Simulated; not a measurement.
System: HfSi$_{3}$O$_{2}$.

```cif
data_structure
_symmetry_space_group_name_H-M 'P 1'
_symmetry_Int_Tables_number 1
_cell_length_a 10.6330
_cell_length_b 4.0235
_cell_length_c 7.0592
_cell_angle_alpha 90.000
_cell_angle_beta 129.421
_cell_angle_gamma 90.000
_cell_volume 233.30
loop_
_atom_site_label
_atom_site_type_symbol
_atom_site_fract_x
_atom_site_fract_y
_atom_site_fract_z
_atom_site_occupancy
Hf1 Hf 0.40851 0.00000 0.60625 1
Hf2 Hf 0.90851 0.50000 0.60625 1
Si1 Si 0.36928 0.00000 0.17915 1
Si2 Si 0.86928 0.50000 0.17915 1
Si3 Si 0.08969 0.00000 0.95528 1
Si4 Si 0.58969 0.50000 0.95528 1
Si5 Si 0.49098 0.50000 0.17968 1
Si6 Si 0.99098 0.00000 0.17968 1
O1 O 0.46032 0.50000 0.62472 1
O2 O 0.96032 0.00000 0.62472 1
O3 O 0.18121 0.00000 0.45493 1
O4 O 0.68121 0.50000 0.45493 1
```

Space group Cm; a cell that goes back to a database of computed crystals (as listed there, or changed since), not necessarily the ambient phase; a generated structure, not necessarily the stable one.

Method: DFT PBE, scalar-relativistic, plane waves, PAW.

### Predict the valence pseudo-density and electron localisation function between the atoms.

Si–O (1.70 Å): ρ at the midpoint is about 1 e/Å³; the ELF peaks at about 0.85 between the atoms.
Hf–O (1.92 Å): ρ at the midpoint is about 1.2 e/Å³; the ELF peaks at about 0.80 in the valence shell of O, 0.6 Å from its nucleus, and drops to about 0.20 between the two atoms; no localised pair shows between them.
Hf–Si (2.77 Å): ρ is about 0.37 e/Å³ halfway; the ELF peaks at about 0.95 in the valence shell of Si, 1.0 Å from its nucleus, and is about 0.70 at the midpoint.
Si–O (1.81 Å): the density is about 0.83 e/Å³ at the midpoint; the ELF peaks at about 0.80 between the atoms.
Bader's partition of the density gives Hf +2.06, Si −0.16 to +0.90 and O −1.48 to −1.42 e.

### How much charge does the calculation move between the atoms?

Electrons move from Hf towards O. Bader charges: Hf +2.06, Si −0.16 to +0.90 and O −1.48 to −1.42 e.

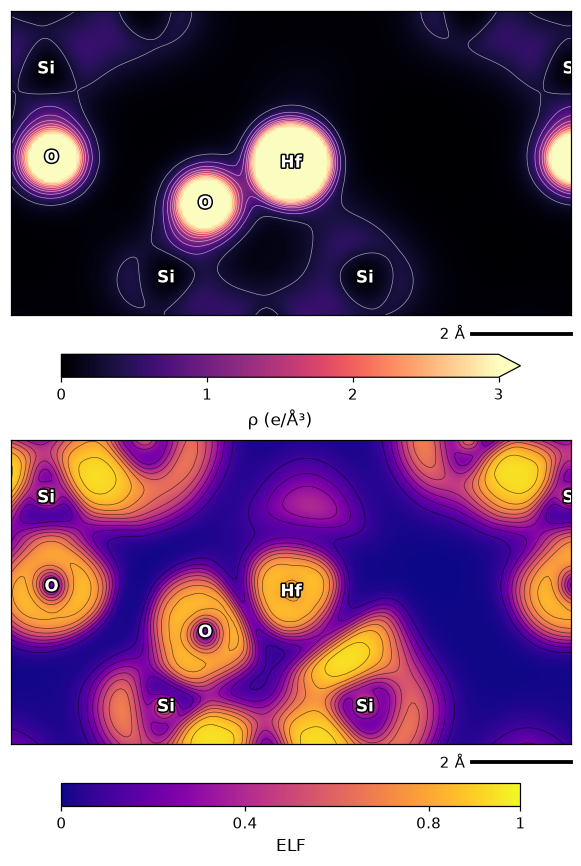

Computed valence pseudo-density and electron localisation function on the (010) plane of the conventional cell, in this order. 

Core electrons are frozen (PAW), and the valence fields are smoothed inside the atomic spheres.

Timing: the PBE single point behind this (6 atoms in its input) needed 2.7 min of wall time on one thread of Intel Xeon 6975P-C (Granite Rapids), with a peak memory of 0.95 GiB. Launch command: `dft run input.yaml --threads 1 --pin off --max-ram 2560MiB --backend cpu --events-out ev --progress --plain --runs-dir out`. The host was shared, so the time is rough. The program was a development build.
